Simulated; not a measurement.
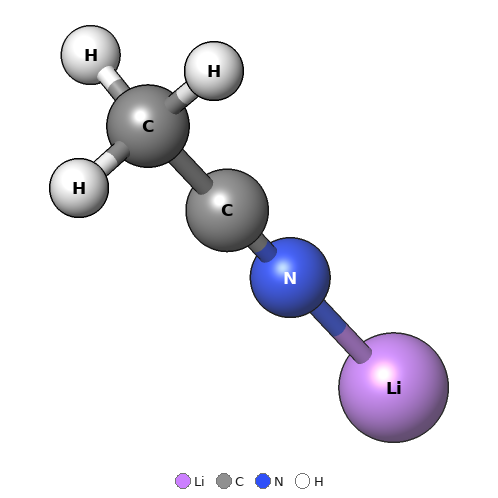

(Drawn from a calculation with the program.)

Rendered structure (ball-and-stick style). Every bond is drawn as one stick, whatever its order.

State: charge +1, singlet.

Identify the structure.

It has 7 atoms: 2 carbon, 3 hydrogen, 1 lithium and 1 nitrogen (C₂H₃LiN⁺). Coordination: 1 C tetrahedral; 1 C linear; 1 N linear.

The PBE0-D4/def2-TZVP relaxation behind this (7 atoms in its input) took 8 s of wall time on 2 threads of Arm Neoverse V2. The host was shared with other jobs. The program was a development build.
